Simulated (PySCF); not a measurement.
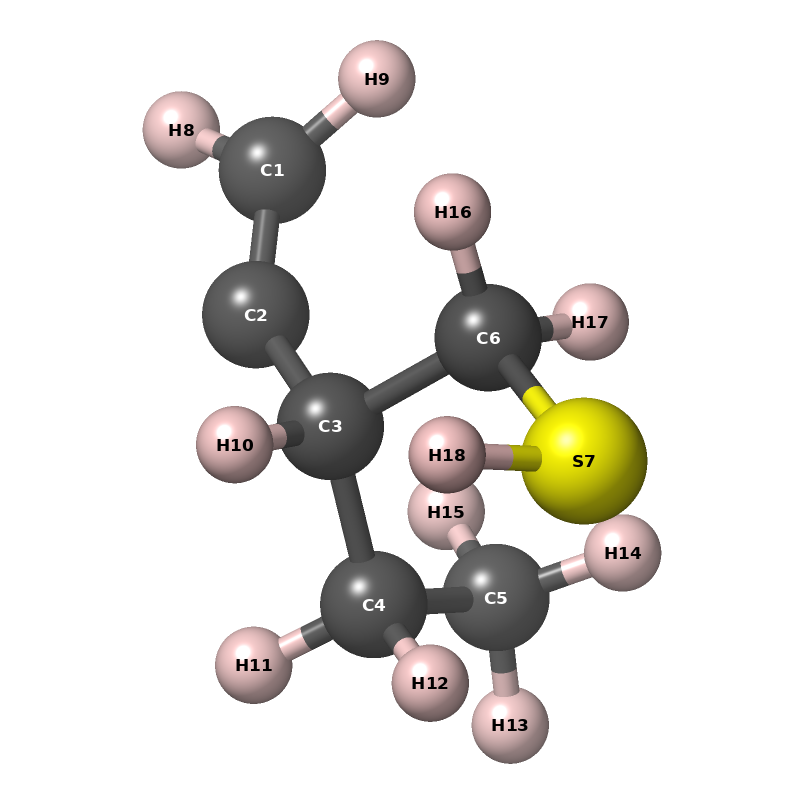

The species is neutral and a spin doublet. The geometry was computed by an optimisation with GFN2-xTB. No frequency run is at hand to confirm it as a minimum. Method: UKS B3LYP, pcH-1 on C H S, non-relativistic (PySCF 2.14.0). Fermi-contact and spin-dipolar terms alone, no spin-orbit part.

Question: Which nucleus has the largest dipolar (anisotropic) hyperfine coupling?

Answer: 13C at C2: principal values −80.8, −61.5, 142.4 MHz.

List the isotropic and dipolar parts for the nuclei with the largest dipolar parts, one of each equivalent set.

```json
{"atom": "C2", "isotope": "13C", "a_iso (MHz)": "251.1", "dipolar part (MHz)": "−80.8, −61.5, 142.4"}
{"atom": "C1", "isotope": "13C", "a_iso (MHz)": "−10.3", "dipolar part (MHz)": "−16.8, 1.9, 15.0"}
{"atom": "H10", "isotope": "1H", "a_iso (MHz)": "26.8", "dipolar part (MHz)": "−6.7, −5.1, 11.8"}
{"atom": "H8", "isotope": "1H", "a_iso (MHz)": "123.8", "dipolar part (MHz)": "−6.3, −5.1, 11.4"}
{"atom": "C6", "isotope": "13C", "a_iso (MHz)": "72.6", "dipolar part (MHz)": "−5.6, −5.4, 11.0"}
{"atom": "C3", "isotope": "13C", "a_iso (MHz)": "7.6", "dipolar part (MHz)": "−4.5, −4.2, 8.6"}
{"atom": "H11", "isotope": "1H", "a_iso (MHz)": "−1.6", "dipolar part (MHz)": "−4.3, −3.0, 7.3"}
{"atom": "S7", "isotope": "33S", "a_iso (MHz)": "0.8", "dipolar part (MHz)": "−4.1, −3.1, 7.2"}
```

Timing: the PySCF run behind this (18 atoms in its input) took 2.5 min (wall time) on one thread of Arm Neoverse N1, with a peak memory of 1 GiB. The host was shared with other jobs.
